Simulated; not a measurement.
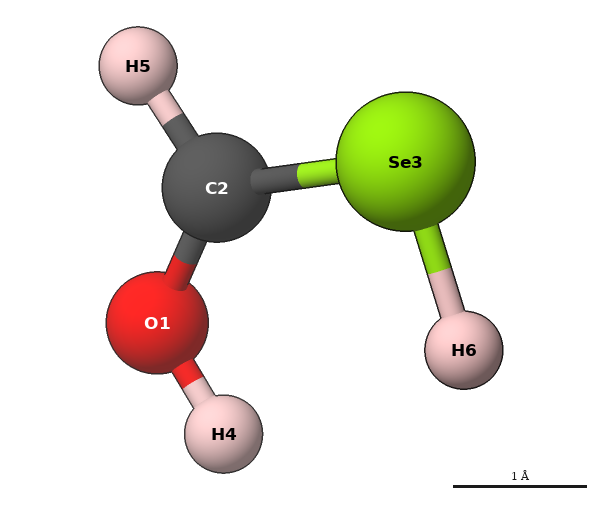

The atoms are numbered. The species has charge +1 and is a spin singlet. Computed geometry: PBE-D4/def2-SVP optimisation. No frequency run is at hand to confirm it as a minimum.

List the bonds and their lengths.

| bond | length (Å) |
| --- | --- |
| O1–C2 | 1.286 |
| O1–H4 | 0.988 |
| C2–Se3 | 1.829 |
| C2–H5 | 1.110 |
| Se3–H6 | 1.496 |

Time and hardware: the calculation behind this (6 atoms in its input) took 15 s on 2 threads of Intel Xeon Platinum 8259CL. The host was shared, so the time is rough. The program was a development build.
